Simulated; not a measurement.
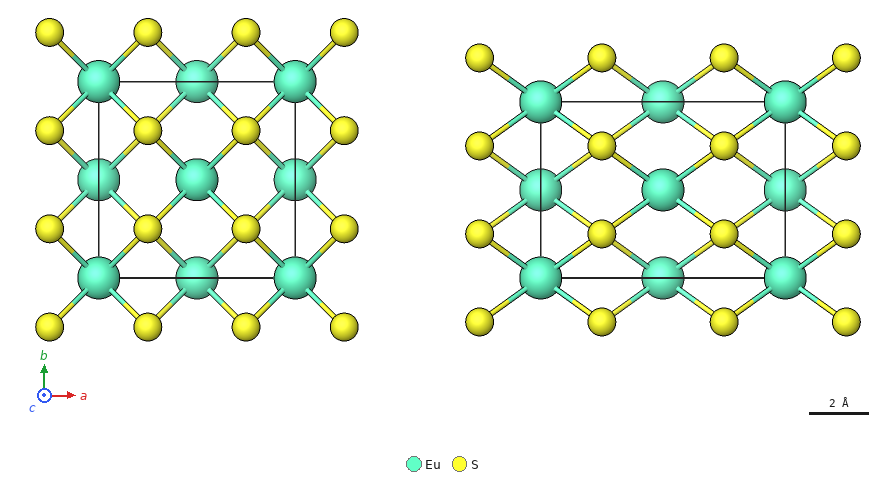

Two geometries of crystalline EuS2 (built on the fluorite type), drawn at one scale. One is the start of a relaxation, the other its converged end. Style: ball-and-stick. Shown: the conventional cell (2 times the calculation's cell), along the c axis. Lengths and directions refer to the drawn axes.

These are results of DFT PBE+U, scalar-relativistic, plane waves, PAW, not measurements. Set-up: plane-wave cutoff 420 eV; k-point mesh 8 × 8 × 4; occupations gaussian; smearing width 0.05 eV; U Eu 6.0 eV; collinear spin; cell relaxed at fixed volume; force threshold 0.01 eV/Å; at most 40 steps.

**Which geometry has the lower energy?**

The right one is the relaxed one. The atoms keep their places relative to the cell (all moves are under 0.005 Å). The drawn cell changes at constant volume: a 6.718 → 8.363 Å (+24.5 %), b = c 6.718 → 6.021 Å (−10.4 %). Near-neighbour distances that change, for instance: Eu–S 2.909 → 2.983 Å. Among the angles between lasting bonds that change: Eu–S–Eu 109.5° → 91.0°, Eu–S–Eu 109.5° → 119.4°. The space group (tolerance 0.01 Å) goes from Fm-3m (No. 225) to I4/mmm (No. 139). Over 9 accepted moves (11 points after the start) the energy falls by 152 meV per atom. Pressure: −0.06 GPa at the start and −0.40 GPa at the end. At 2 points the geometry stayed and the basis and grid were re-selected for the new cell (energy shift of 6.4 meV per atom at most each time). The run may lie on a higher electronic state than the lowest, so the end point isn't shown to be the ground-state structure.

The PBE+U fixed-volume relaxation behind this (6 atoms in its input) took 3.9 min on 2 threads of Arm Neoverse V2, with a peak memory of 0.93 GiB. The command was `dft run input.yaml --threads 2 --pin off --max-ram 2662MiB --backend cpu --events-out ev --progress --plain --runs-dir out`. The host was shared, so the time is rough. The program was a development build.
